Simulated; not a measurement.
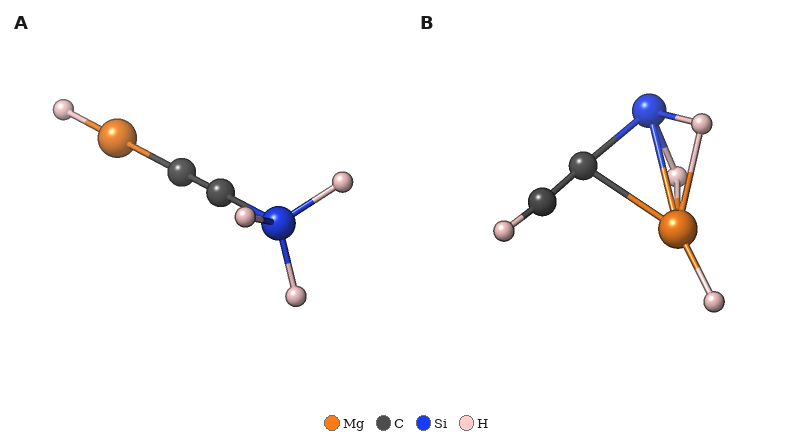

2 stationary structures of one formula. Geometries: PBE0-D4/def2-TZVP. Electronic energies: r2SCAN-D4/def2-TZVPP, without zero-point energy. No frequency run is at hand to confirm each as a minimum. Each is one conformer, not always the lowest.

**Rank them by energy, lowest first.**

A is lowest; B lies 43.0 kJ/mol above it (Cs).

Timing: of two timed runs behind this (r2SCAN-D4/def2-TZVPP; inputs of 8 atoms), the shorter needed 4.6 s of wall time and the longer 5.5 s, on 2 threads of Arm Neoverse V1. The hosts were shared, and the program was a development build.
